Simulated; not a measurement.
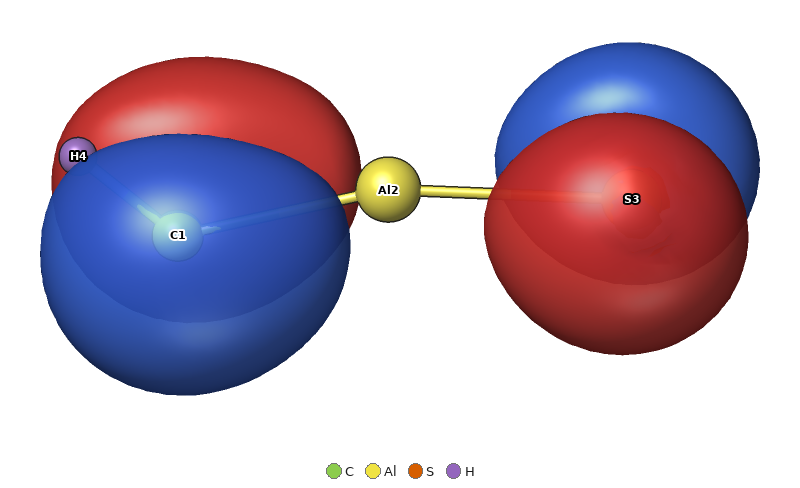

The picture shows: CHAlS (charge −1, doublet). The HOMO−1 (α) at ±0.1 Å⁻³ᐟ² (red and blue are the two phases), seen at a tilt.

Geometry: PBE0-D3(BJ)/def2-SVPD.

The calculation used isolated molecule in a Gaussian basis; Kohn-Sham density functional theory, functional PBE0.

> Describe this orbital and give its energy.

By Hirshfeld shares it lies mainly on C1 (about 50 %) and S3 (about 30 %); it changes sign across the molecular plane (π type); π-bonding across C1–Al2; π-antibonding (a node) across Al2–S3. Its energy is −1.69 eV.

The run behind this (4 atoms in its input) needed 8.1 s (wall time) on one thread of Arm Neoverse V2. The host was shared with other jobs. The program was a development build.
